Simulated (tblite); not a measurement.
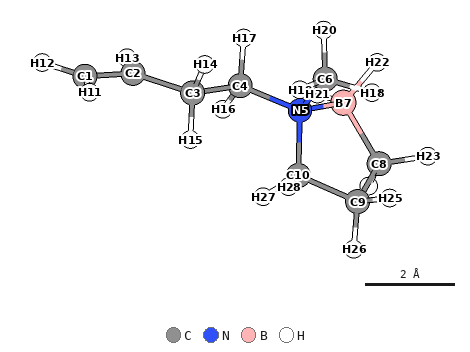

The structure as given in the input (ball-and-stick view, seen at a tilt; atoms are numbered from 1 in the order of the input).

**Geometry relaxation, with input and output: C₈H₁₈BN (part 1 of 3)**

- system: C₈H₁₈BN
- method: GFN2-xTB geometry optimisation, gas phase (tblite 0.8.0)

It belongs to a series of runs on one base structure; here: H on C replaced by allyl.

## The input
```
{"job": {"kind": "relax", "xc": "GFN2-xTB", "basis": "xTB"}, "charge": 0, "multiplicity": 1}
C      4.318200    -0.178500    -0.687700
C      3.204700     0.409900    -0.211600
C      1.850100    -0.086600    -0.590500
C      0.736000     0.748800     0.097100
N     -0.649100     0.224800    -0.110000
C     -1.001400     0.237200    -1.564600
B     -1.676500     1.110300     0.664000
C     -2.701400     0.109500     1.369300
C     -2.273100    -1.276000     0.901900
C     -0.833700    -1.133200     0.453000
H      4.238200    -1.015400    -1.375900
H      5.286000     0.184600    -0.393800
H      3.312800     1.243300     0.493500
H      1.751900     0.012000    -1.698600
H      1.753500    -1.146100    -0.314500
H      0.962300     0.760100     1.210100
H      0.813800     1.797800    -0.249800
H     -2.070200    -0.019900    -1.726300
H     -0.408500    -0.511000    -2.123600
H     -0.800000     1.240100    -2.004700
H     -1.151700     1.769800     1.520200
H     -2.265200     1.865200    -0.048100
H     -3.746400     0.329200     1.068400
H     -2.627100     0.177000     2.469600
H     -2.905500    -1.588900     0.044200
H     -2.384300    -2.023800     1.722000
H     -0.178700    -1.279400     1.343500
H     -0.575600    -1.933400    -0.276600
```

The first line tells a small driver script what to run in tblite; the rest is the geometry in Å.

Run on 1 CPU thread, shared host.

Run as:
```bash
OMP_NUM_THREADS=1 python <driver script> task.json out
```

## The program's output
```
step      E/eV     max force
  0    -828.05551    2.283
  1    -828.25664    1.386
  2    -828.34673    0.665
  3    -828.40023    0.462
  4    -828.44067    0.294
  5    -828.45638    0.258
  6    -828.47329    0.203
  7    -828.48067    0.188
  8    -828.48544    0.135
  9    -828.48854    0.119
 10    -828.49106    0.109
 11    -828.49285    0.118
 12    -828.49436    0.080
 13    -828.49610    0.111
 14    -828.49862    0.134
 15    -828.50211    0.221
 16    -828.50629    0.240
 17    -828.51034    0.158
 18    -828.51369    0.104
 19    -828.51639    0.109
 20    -828.51871    0.115
 21    -828.52086    0.086
 22    -828.52270    0.074
 23    -828.52408    0.078
 24    -828.52504    0.085
 25    -828.52580    0.055
 26    -828.52655    0.067
 27    -828.52734    0.066
 28    -828.52814    0.077
 29    -828.52886    0.065
 30    -828.52951    0.060
 31    -828.53009    0.052
 32    -828.53052    0.041
 33    -828.53080    0.031
 34    -828.53097    0.022
 35    -828.53111    0.021
 36    -828.53123    0.025
 37    -828.53133    0.019
 38    -828.53141    0.017
 39    -828.53148    0.016
 40    -828.53157    0.022
 41    -828.53165    0.021
 42    -828.53174    0.017
 43    -828.53182    0.016
 44    -828.53190    0.019
 45    -828.53198    0.020
 46    -828.53205    0.019
 47    -828.53211    0.019
 48    -828.53216    0.016
 49    -828.53222    0.016
 50    -828.53229    0.021
 51    -828.53238    0.020
 52    -828.53246    0.017
 53    -828.53254    0.020
 54    -828.53261    0.021
 55    -828.53269    0.020
 56    -828.53278    0.022
 57    -828.53287    0.023
 58    -828.53296    0.023
 59    -828.53305    0.024
 60    -828.53318    0.028
 61    -828.53335    0.034
 62    -828.53355    0.030
 63    -828.53375    0.034
 64    -828.53395    0.033
 65    -828.53418    0.035
 66    -828.53445    0.035
 67    -828.53473    0.047
 68    -828.53498    0.047
 69    -828.53520    0.034
 70    -828.53540    0.037
 71    -828.53555    0.025
 72    -828.53569    0.031
 73    -828.53581    0.028
 74    -828.53593    0.032
 75    -828.53605    0.028
 76    -828.53618    0.024
 77    -828.53636    0.030
 78    -828.53656    0.043
 79    -828.53694    0.054
 80    -828.53739    0.051
 81    -828.53788    0.045
 82    -828.53837    0.040
 83    -828.53895    0.069
 84    -828.53971    0.076
 85    -828.54013    0.087
 86    -828.53948    0.206
 87    -828.54131    0.048
 88    -828.54172    0.044
 89    -828.54287    0.139
 90    -828.54375    0.056
 91    -828.54438    0.047
 92    -828.54581    0.061
 93    -828.54630    0.044
 94    -828.54697    0.051
 95    -828.54801    0.055
 96    -828.54870    0.067
 97    -828.54952    0.073
 98    -828.55057    0.076
 99    -828.55146    0.066
100    -828.55248    0.044
101    -828.55328    0.051
102    -828.55399    0.052
103    -828.55473    0.052
104    -828.55539    0.051
105    -828.55619    0.062
106    -828.55739    0.083
107    -828.55897    0.106
108    -828.56064    0.072
109    -828.56076    0.183
110    -828.56313    0.090
111    -828.56433    0.070
112    -828.56669    0.102
113    -828.56891    0.123
114    -828.57102    0.119
115    -828.57326    0.084
116    -828.57521    0.068
117    -828.57644    0.058
118    -828.57717    0.085
119    -828.57772    0.120
120    -828.57883    0.050
121    -828.57978    0.042
122    -828.58023    0.038
123    -828.58052    0.031
124    -828.58081    0.032
125    -828.58118    0.037
126    -828.58155    0.039
127    -828.58187    0.044
128    -828.58223    0.045
129    -828.58269    0.038
130    -828.58324    0.053
131    -828.58373    0.044
132    -828.58408    0.034
133    -828.58437    0.031
134    -828.58467    0.047
135    -828.58505    0.074
136    -828.58549    0.050
137    -828.58598    0.050
138    -828.58650    0.049
139    -828.58706    0.050
140    -828.58763    0.080
141    -828.58820    0.051
142    -828.58881    0.052
143    -828.58947    0.051
144    -828.59004    0.052
145    -828.59056    0.067
146    -828.59103    0.043
147    -828.59148    0.043
148    -828.59189    0.054
149    -828.59225    0.053
150    -828.59262    0.055
151    -828.59298    0.055
152    -828.59334    0.054
153    -828.59370    0.046
154    -828.59406    0.042
155    -828.59441    0.043
156    -828.59473    0.050
157    -828.59504    0.034
158    -828.59535    0.037
159    -828.59559    0.039
160    -828.59583    0.045
161    -828.59605    0.034
162    -828.59626    0.030
163    -828.59649    0.029
164    -828.59672    0.033
165    -828.59690    0.023
166    -828.59701    0.018
167    -828.59711    0.016
168    -828.59720    0.021
169    -828.59730    0.026
170    -828.59738    0.020
171    -828.59745    0.023
172    -828.59751    0.025
173    -828.59756    0.026
174    -828.59760    0.015
175    -828.59763    0.010
176    -828.59765    0.010
```

## Trajectory as extended XYZ (Å, eV, eV/Å), 17 of the 177 frames kept, from step=0 to step=176
```
28
Properties=species:S:1:pos:R:3:forces:R:3 step=0 energy=-828.05551
C     4.3182   -0.1785   -0.6877   -1.2730   0.6130   0.4570
C     3.2047    0.4099   -0.2116    1.6230  -0.5240  -0.1730
C     1.8501   -0.0866   -0.5905   -0.7860   0.5300  -0.3280
C     0.7360    0.7488    0.0971    0.3720  -0.4830   0.4930
N    -0.6491    0.2248   -0.1100    0.8330  -0.2700  -1.0320
C    -1.0014    0.2372   -1.5646    0.1860  -0.1250  -0.0040
B    -1.6765    1.1103    0.6640   -0.7230   1.9910   0.8520
C    -2.7014    0.1095    1.3693   -0.7500  -0.2630   0.3810
C    -2.2731   -1.2760    0.9019   -0.8850  -0.4970   0.0540
C    -0.8337   -1.1332    0.4530    0.7770  -0.7040   0.1370
H     4.2382   -1.0154   -1.3759    0.2170   0.2680   0.2170
H     5.2860    0.1846   -0.3938    0.0730  -0.1640  -0.1440
H     3.3128    1.2433    0.4935   -0.2790  -0.3810  -0.3850
H     1.7519    0.0120   -1.6986    0.0190  -0.2150   0.6620
H     1.7535   -1.1461   -0.3145    0.0190   0.2440  -0.1330
H     0.9623    0.7601    1.2101   -0.4960  -0.0580  -1.1560
H     0.8138    1.7978   -0.2498   -0.3340  -0.5480   0.1050
H    -2.0702   -0.0199   -1.7263    0.7020   0.3150   0.4010
H    -0.4085   -0.5110   -2.1236   -0.1280   0.2670   0.2540
H    -0.8000    1.2401   -2.0047   -0.2260  -0.6900   0.4870
H    -1.1517    1.7698    1.5202    0.4290  -0.0330  -0.1410
H    -2.2652    1.8652   -0.0481    0.2180   0.0310  -0.4070
H    -3.7464    0.3292    1.0684    0.4650  -0.3240   0.4640
H    -2.6271    0.1770    2.4696   -0.2850  -0.1060  -0.4610
H    -2.9055   -1.5889    0.0442    0.3020   0.0000   0.4610
H    -2.3843   -2.0238    1.7220    0.1510   0.2750  -0.7260
H    -0.1787   -1.2794    1.3435   -0.2640   0.3700  -0.5720
H    -0.5756   -1.9334   -0.2766    0.0440   0.4780   0.2370
28
Properties=species:S:1:pos:R:3:forces:R:3 step=11 energy=-828.49285
C     4.3162   -0.1668   -0.6783    0.0070  -0.0010  -0.0090
C     3.2137    0.3916   -0.2148   -0.0010  -0.0110   0.0080
C     1.8389   -0.0839   -0.5994   -0.0020  -0.0120  -0.0200
C     0.7318    0.7172    0.0867   -0.0310  -0.0220  -0.0160
N    -0.6334    0.2159   -0.1219   -0.0730   0.0500   0.0780
C    -0.9803    0.2180   -1.5407    0.0090  -0.0160   0.0550
B    -1.7156    1.2054    0.7063   -0.0070  -0.0030   0.0070
C    -2.7251    0.1115    1.3807    0.0110   0.0140  -0.0040
C    -2.2841   -1.2672    0.8794    0.0280  -0.0150  -0.0280
C    -0.8253   -1.1271    0.4502    0.0360   0.0030   0.0110
H     4.2751   -0.9981   -1.3639    0.0180  -0.0090  -0.0040
H     5.3008    0.1700   -0.4056   -0.0240   0.0360   0.0300
H     3.2654    1.2252    0.4720   -0.0210  -0.0070  -0.0120
H     1.7463   -0.0073   -1.6857   -0.0170  -0.0190  -0.0040
H     1.7529   -1.1413   -0.3332   -0.0090   0.0030  -0.0170
H     0.9045    0.7266    1.1658    0.0350   0.0240  -0.0510
H     0.7467    1.7518   -0.2646    0.0540  -0.0100   0.0210
H    -2.0361   -0.0166   -1.6455    0.0050   0.0210  -0.0110
H    -0.3944   -0.5155   -2.0989   -0.0010  -0.0410  -0.0180
H    -0.7970    1.2087   -1.9514   -0.0590  -0.0140  -0.0180
H    -1.0799    1.8178    1.5041    0.0200  -0.0060   0.0530
H    -2.2144    1.9211   -0.1009   -0.0140   0.0130  -0.0290
H    -3.7732    0.2749    1.1294    0.0110   0.0110  -0.0050
H    -2.6720    0.1372    2.4698    0.0380  -0.0100  -0.0030
H    -2.8980   -1.5896    0.0361    0.0190   0.0410  -0.0500
H    -2.3638   -2.0357    1.6509   -0.0350  -0.0270  -0.0330
H    -0.1800   -1.2161    1.3257   -0.0350   0.0250   0.0490
H    -0.5404   -1.9001   -0.2717    0.0370  -0.0190   0.0220
28
Properties=species:S:1:pos:R:3:forces:R:3 step=22 energy=-828.52270
C     4.3167   -0.1580   -0.6710    0.0500  -0.0070  -0.0280
C     3.1882    0.3697   -0.2408    0.0310   0.0130   0.0300
C     1.8241   -0.1146   -0.6331   -0.0470   0.0230  -0.0030
C     0.7455    0.7128    0.0660   -0.0730   0.0090   0.0040
N    -0.6291    0.2318   -0.1024   -0.0340  -0.0270  -0.0150
C    -1.0046    0.1987   -1.5143    0.0170   0.0000  -0.0080
B    -1.7055    1.2174    0.7253    0.0170   0.0090  -0.0030
C    -2.7134    0.1082    1.3781   -0.0330  -0.0360   0.0150
C    -2.2849   -1.2536    0.8227   -0.0390  -0.0270  -0.0010
C    -0.8075   -1.0999    0.4932   -0.0110  -0.0560   0.0220
H     4.3340   -0.9899   -1.3538   -0.0060  -0.0470  -0.0350
H     5.2719    0.2234   -0.3618    0.0710   0.0100   0.0140
H     3.2100    1.2035    0.4449    0.0110   0.0570   0.0280
H     1.7204   -0.0424   -1.7177    0.0220   0.0050  -0.0330
H     1.7276   -1.1691   -0.3634    0.0250  -0.0060   0.0130
H     0.9474    0.7271    1.1401    0.0010   0.0260  -0.0340
H     0.7825    1.7445   -0.2920   -0.0070  -0.0090  -0.0080
H    -2.0620   -0.0405   -1.6019    0.0560   0.0180   0.0260
H    -0.4230   -0.5487   -2.0613   -0.0400   0.0170  -0.0200
H    -0.8412    1.1811   -1.9537    0.0040  -0.0300  -0.0020
H    -1.0734    1.8136    1.5425    0.0090  -0.0170  -0.0190
H    -2.1933    1.9434   -0.0832   -0.0020  -0.0050   0.0380
H    -3.7671    0.2774    1.1605   -0.0160   0.0420  -0.0070
H    -2.6265    0.0953    2.4651    0.0000  -0.0260   0.0130
H    -2.8499   -1.5077   -0.0765    0.0010   0.0480  -0.0310
H    -2.4326   -2.0715    1.5312    0.0040   0.0150   0.0150
H    -0.2301   -1.1415    1.4181   -0.0090   0.0390   0.0360
H    -0.4450   -1.8832   -0.1802   -0.0030  -0.0380  -0.0090
28
Properties=species:S:1:pos:R:3:forces:R:3 step=33 energy=-828.53080
C     4.3308   -0.1534   -0.6718   -0.0070   0.0050  -0.0040
C     3.2011    0.3787   -0.2447    0.0000  -0.0010   0.0100
C     1.8339   -0.1086   -0.6393    0.0080   0.0030  -0.0010
C     0.7428    0.7126    0.0528    0.0070   0.0020  -0.0100
N    -0.6305    0.2215   -0.1030    0.0140  -0.0280  -0.0020
C    -1.0120    0.1874   -1.5128    0.0010   0.0040   0.0010
B    -1.6993    1.2084    0.7366   -0.0070   0.0000   0.0180
C    -2.7170    0.1029    1.3854   -0.0050   0.0090  -0.0010
C    -2.2994   -1.2509    0.8060   -0.0230   0.0030  -0.0020
C    -0.8141   -1.1020    0.5104   -0.0150  -0.0210   0.0090
H     4.3464   -0.9889   -1.3528   -0.0090  -0.0050   0.0010
H     5.2897    0.2231   -0.3608   -0.0030   0.0030  -0.0050
H     3.2221    1.2168    0.4380    0.0080   0.0140  -0.0010
H     1.7390   -0.0430   -1.7260   -0.0080   0.0080  -0.0030
H     1.7451   -1.1634   -0.3654    0.0020   0.0080   0.0080
H     0.9530    0.7478    1.1239   -0.0090  -0.0080  -0.0010
H     0.7649    1.7396   -0.3184    0.0100   0.0100  -0.0170
H    -2.0720   -0.0352   -1.5920    0.0040  -0.0060   0.0010
H    -0.4460   -0.5653   -2.0681   -0.0090  -0.0060   0.0210
H    -0.8411    1.1666   -1.9543    0.0160   0.0030  -0.0120
H    -1.0548    1.7922    1.5507    0.0020   0.0030   0.0180
H    -2.1917    1.9440   -0.0589    0.0160  -0.0020   0.0010
H    -3.7679    0.2964    1.1723   -0.0080  -0.0100   0.0000
H    -2.6281    0.0639    2.4721    0.0080   0.0220  -0.0020
H    -2.8471   -1.4685   -0.1124   -0.0140  -0.0060  -0.0190
H    -2.4710   -2.0823    1.4924    0.0000  -0.0070   0.0010
H    -0.2660   -1.1119    1.4543    0.0100  -0.0030   0.0040
H    -0.4319   -1.9014   -0.1334    0.0120   0.0070  -0.0140
28
Properties=species:S:1:pos:R:3:forces:R:3 step=44 energy=-828.53190
C     4.3303   -0.1505   -0.6735   -0.0010   0.0000  -0.0040
C     3.2032    0.3867   -0.2458    0.0030  -0.0050   0.0060
C     1.8364   -0.1048   -0.6381    0.0090  -0.0010   0.0010
C     0.7425    0.7133    0.0520    0.0100   0.0000   0.0010
N    -0.6297    0.2179   -0.1010    0.0000   0.0160   0.0100
C    -1.0109    0.1821   -1.5105    0.0010   0.0040   0.0050
B    -1.6965    1.2067    0.7412    0.0020   0.0040   0.0030
C    -2.7197    0.1033    1.3832   -0.0040   0.0000   0.0030
C    -2.3053   -1.2508    0.8017    0.0020  -0.0030  -0.0090
C    -0.8178   -1.1056    0.5113    0.0110   0.0070   0.0020
H     4.3385   -0.9907   -1.3493    0.0020   0.0020   0.0040
H     5.2921    0.2241   -0.3690   -0.0110   0.0010  -0.0060
H     3.2278    1.2289    0.4323   -0.0060   0.0030  -0.0120
H     1.7408   -0.0395   -1.7251   -0.0080  -0.0030   0.0050
H     1.7515   -1.1592   -0.3622    0.0010   0.0020   0.0000
H     0.9523    0.7532    1.1229   -0.0020  -0.0030  -0.0020
H     0.7633    1.7383   -0.3262   -0.0090   0.0020   0.0120
H    -2.0728   -0.0305   -1.5892   -0.0020  -0.0020  -0.0070
H    -0.4515   -0.5805   -2.0584   -0.0070  -0.0080  -0.0010
H    -0.8281    1.1562   -1.9584    0.0080   0.0030  -0.0060
H    -1.0548    1.7819    1.5645    0.0120  -0.0010  -0.0020
H    -2.1767    1.9501   -0.0537   -0.0030   0.0000  -0.0010
H    -3.7715    0.2964    1.1742   -0.0030   0.0050  -0.0120
H    -2.6269    0.0664    2.4694   -0.0030  -0.0050   0.0080
H    -2.8517   -1.4631   -0.1190   -0.0060  -0.0070  -0.0130
H    -2.4818   -2.0845    1.4844    0.0020   0.0020   0.0030
H    -0.2730   -1.1168    1.4569    0.0100  -0.0040   0.0080
H    -0.4307   -1.9017   -0.1341   -0.0100  -0.0100   0.0020
28
Properties=species:S:1:pos:R:3:forces:R:3 step=55 energy=-828.53269
C     4.3278   -0.1469   -0.6779    0.0030   0.0020  -0.0050
C     3.2020    0.3949   -0.2536   -0.0010   0.0000   0.0000
C     1.8353   -0.1027   -0.6353   -0.0070  -0.0030  -0.0010
C     0.7432    0.7132    0.0582    0.0010  -0.0010   0.0030
N    -0.6283    0.2164   -0.0963    0.0080   0.0050  -0.0120
C    -1.0075    0.1771   -1.5069    0.0000   0.0030  -0.0050
B    -1.6901    1.2063    0.7480   -0.0010   0.0010  -0.0080
C    -2.7223    0.1048    1.3782   -0.0050  -0.0190   0.0050
C    -2.3082   -1.2494    0.7960    0.0100  -0.0100  -0.0050
C    -0.8188   -1.1080    0.5135    0.0130   0.0120  -0.0010
H     4.3342   -0.9964   -1.3413    0.0020  -0.0080  -0.0020
H     5.2897    0.2339   -0.3837    0.0080   0.0050   0.0010
H     3.2264    1.2473    0.4111    0.0020   0.0100  -0.0030
H     1.7311   -0.0414   -1.7214   -0.0010  -0.0030  -0.0050
H     1.7538   -1.1560   -0.3546    0.0080  -0.0070  -0.0020
H     0.9535    0.7499    1.1290   -0.0010  -0.0090   0.0040
H     0.7610    1.7404   -0.3146   -0.0020  -0.0080   0.0020
H    -2.0730   -0.0170   -1.5878    0.0050   0.0060   0.0030
H    -0.4621   -0.6027   -2.0455   -0.0070   0.0100  -0.0020
H    -0.8047    1.1425   -1.9658    0.0040  -0.0010   0.0110
H    -1.0440    1.7729    1.5743   -0.0090  -0.0070   0.0060
H    -2.1638    1.9572   -0.0434   -0.0020   0.0060  -0.0100
H    -3.7715    0.3029    1.1611   -0.0030   0.0020  -0.0100
H    -2.6386    0.0609    2.4648   -0.0040   0.0100   0.0130
H    -2.8474   -1.4609   -0.1294   -0.0140   0.0010   0.0020
H    -2.4896   -2.0837    1.4764   -0.0060   0.0010   0.0050
H    -0.2748   -1.1227    1.4596   -0.0030   0.0000   0.0130
H    -0.4340   -1.9053   -0.1322    0.0010   0.0050   0.0040
28
Properties=species:S:1:pos:R:3:forces:R:3 step=66 energy=-828.53445
C     4.3296   -0.1364   -0.6935    0.0020   0.0050  -0.0070
C     3.2025    0.4176   -0.2892   -0.0040   0.0030  -0.0020
C     1.8367   -0.1081   -0.6330   -0.0130  -0.0030  -0.0040
C     0.7491    0.6976    0.0789    0.0000   0.0050   0.0020
N    -0.6242    0.2106   -0.0830    0.0180  -0.0200  -0.0220
C    -0.9991    0.1781   -1.4955   -0.0040  -0.0020  -0.0090
B    -1.6817    1.2012    0.7589   -0.0230  -0.0060   0.0120
C    -2.7394    0.1059    1.3597   -0.0010  -0.0330  -0.0050
C    -2.3163   -1.2514    0.7889    0.0130  -0.0100  -0.0180
C    -0.8227   -1.1118    0.5268    0.0060   0.0040  -0.0010
H     4.3392   -1.0190   -1.3119    0.0000  -0.0190   0.0030
H     5.2897    0.2688   -0.4283    0.0180   0.0070   0.0010
H     3.2242    1.3059    0.3265    0.0060   0.0140   0.0030
H     1.7039   -0.0575   -1.7165    0.0050   0.0090  -0.0150
H     1.7807   -1.1606   -0.3443   -0.0020  -0.0070   0.0050
H     0.9607    0.7133    1.1496    0.0140  -0.0030   0.0130
H     0.7682    1.7319   -0.2730    0.0130   0.0000  -0.0150
H    -2.0732    0.0415   -1.5801    0.0050   0.0050   0.0070
H    -0.4969   -0.6346   -2.0281    0.0090   0.0160   0.0210
H    -0.7404    1.1271   -1.9612   -0.0190  -0.0040   0.0130
H    -1.0410    1.7419    1.6060    0.0020   0.0110   0.0000
H    -2.1330    1.9701   -0.0283    0.0050   0.0180   0.0000
H    -3.7802    0.3083    1.1074    0.0050   0.0060   0.0100
H    -2.6895    0.0648    2.4486   -0.0110   0.0050  -0.0010
H    -2.8453   -1.4591   -0.1430    0.0060  -0.0270  -0.0110
H    -2.5068   -2.0869    1.4660   -0.0130   0.0250   0.0050
H    -0.2939   -1.1225    1.4818   -0.0070   0.0000   0.0080
H    -0.4220   -1.9091   -0.1096   -0.0290   0.0000   0.0060
```

Cost: the GFN2-xTB geometry optimisation behind this (28 atoms in its input) took 1.5 s (wall time) on one thread of Arm Neoverse V2, with a peak memory of 0.18 GiB. The machine was shared with other jobs, which can slow a run.
